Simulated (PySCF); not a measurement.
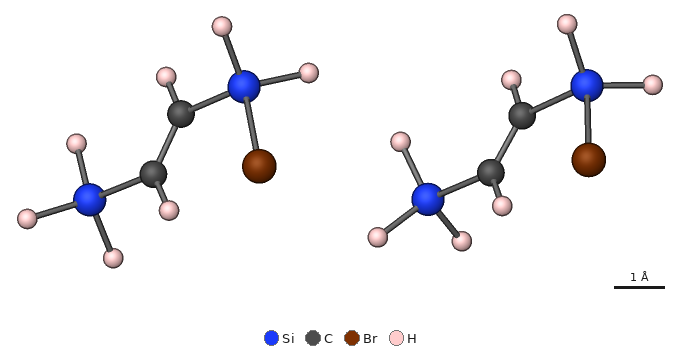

Two geometries of C₂H₇BrSi₂, drawn at one scale. One is the start of a relaxation, the other its converged end. A ball-and-stick model, seen from a free direction.

Method: PySCF 2.14.0, density-fitted response routines, PBE0-D3(BJ)/def2-SVP geometry optimisation, gas phase. 

Question: Which geometry has the lower energy?

Answer: The left one is the relaxed one. The start comes from GFN2-xTB. Its atoms were then displaced at random by about 0.01 Å. After 12 geometry steps the energy has fallen by 19.0 kJ/mol. The atom that moves furthest after the best rigid fit is an H atom (0.44 Å). Largest moves by element: H 0.44 Å, Br 0.27 Å, C 0.07 Å, Si 0.07 Å. Among the contacts that change: C–Si 1.927 → 1.868 Å, H–Si 1.443 → 1.495 Å, C–H 1.064 → 1.100 Å, H–Si 1.463 → 1.494 Å. Among the angles between lasting bonds that change: H–Si–H 114.1° → 108.9°, C–Si–Br 106.5° → 109.3°, C–Si–H 107.7° → 110.5°. Among other motions, groups turn about C–Si by about 25°.

Timing: the PBE0-D3(BJ)/def2-SVP geometry optimisation behind this (12 atoms in its input) took 2.9 min on one thread of Arm Neoverse N1, with a peak memory of 0.55 GiB. The host was shared, so the time is rough.
